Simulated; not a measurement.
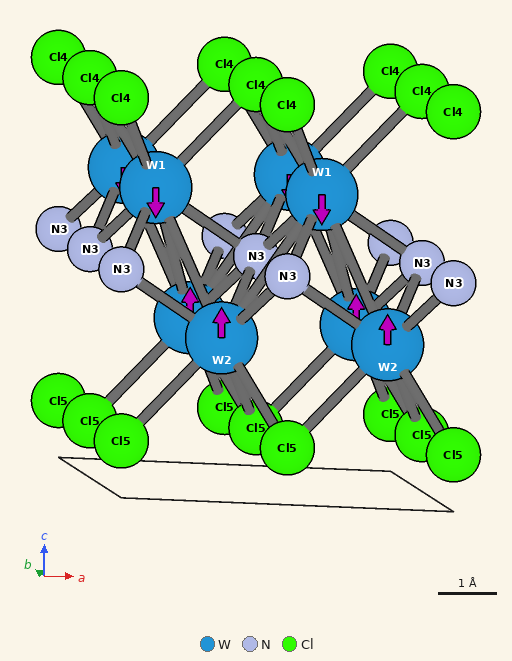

A relaxation of a slab of composition W2NCl2 (coarse preliminary run). The starting structure is drawn; purple arrows show the displacements (the part carried along by the change of the cell is left out), magnified 5 times.

Style: ball-and-stick. Shown: the 2 × 2 repeat of the cell, outlined in the plane, without the vacuum, slightly off an axis.

Method: DFT PBE+D3(BJ), scalar-relativistic, plane waves, PAW.

Input
```yaml
crystal:
  lattice:
    - [3.07856, 0.0, 0.0]
    - [-1.53928, 2.6661111671, 0.0]
    - [0.0, 0.0, 34.0]
  atoms:
    - { symbol: W, position: [0.3333333333, 0.6666666667, 0.5365114427] }
    - { symbol: W, position: [0.6666666667, 0.3333333333, 0.4634885573] }
    - { symbol: "N", position: [0.0, 0.0, 0.5] }
    - { symbol: Cl, position: [0.0, 0.0, 0.5886535407] }
    - { symbol: Cl, position: [0.0, 0.0, 0.4113464593] }
  periodic: [true, true, false]
basis:
  ecutwfc: 420
kpoints:
  mp_grid: { grid: [9, 9, 1] }
hamiltonian:
  xc: pbe
  dispersion: d3bj
scf:
  occupations: { method: gaussian, width: 0.1 }
output:
  forces: true
  stress: true
  eigenvalues: true
relax:
  adjacent_minimum: "off"
  f_tol: 0.05
  max_steps: 80
  cell: { stress_2d_tol: 0.02 }
```

### Atoms of which element are displaced furthest, and by how much?

Tungsten: up to 0.11 Å, against 0.01 Å for chlorine.

### What happened in the run?

After 5 accepted moves (7 points after the start) the energy has fallen by 0.303 eV per cell of the calculation. The largest force component goes from 2.6 to 0.00033 eV/Å. At 2 points the geometry stayed and the basis and grid were re-selected for the new cell (energy shift of 1.7 meV per cell of the calculation at most each time). The largest moves relative to the cell and the layer's centre, 0.11 Å, are those of W1 and W2. W1 goes along the normal (−c). By element the largest moves are W 0.11 Å, Cl 0.01 Å. N stays in place. In the plane the drawn cell goes a 6.157 → 6.226 Å (+1.1 %), b 6.157 → 6.226 Å (+1.1 %). Near-neighbour distances that change, for instance: W1–W2 3.053 → 2.889 Å, W1–Cl4 2.510 → 2.611 Å, W1–N3 2.168 → 2.123 Å, W1–W1 3.079 → 3.113 Å. Among the angles between lasting bonds that change: W1–N3–W2 89.5° → 85.7°, W1–N3–W1 90.5° → 94.3°, W1–Cl4–W1 75.6° → 73.2°. The program noted that it reset the height of the cell.

Limits of the set-up: the cell has an odd number of electrons but was run without spin polarisation.

A run of the PBE+D3(BJ) cell relaxation behind this (5 atoms in its input) took 39 s of wall time on one thread (processor not recorded). The program was a development build.
